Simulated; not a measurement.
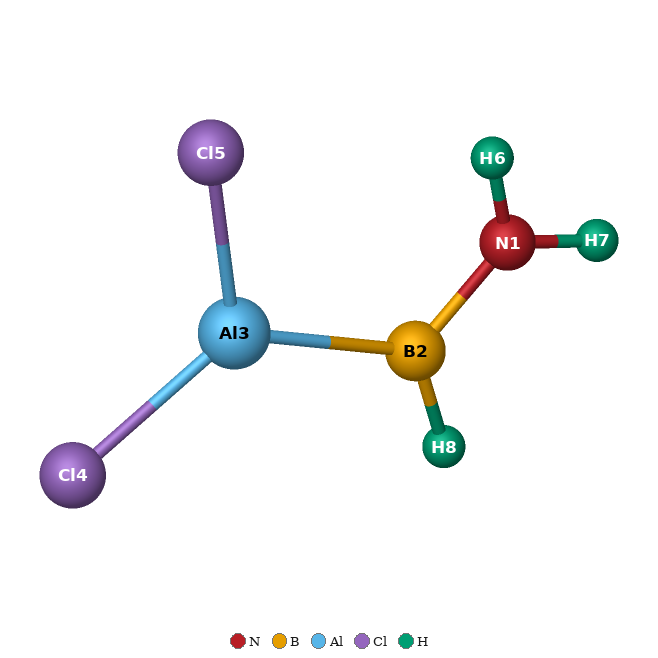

Harmonic vibrations computed with RKS PBE0-D4/def2-TZVP at a stationary point of the same level.

Q: How many imaginary frequencies does it have?

A: A minimum: no imaginary frequency, and the lowest mode lies at 62 cm⁻¹.

Q: List the wavenumbers.

A: 18 modes: 62, 68, 144, 179, 264, 412, 517, 576, 605, 694, 881, 926, 1142, 1349, 1648, 2605, 3580, 3671 cm⁻¹.

Timing: the PBE0-D4/def2-TZVP vibrational analysis behind this (8 atoms in its input) took 2.8 min of wall time on 2 threads of Arm Neoverse V2. The host was shared, and the program was a development build.
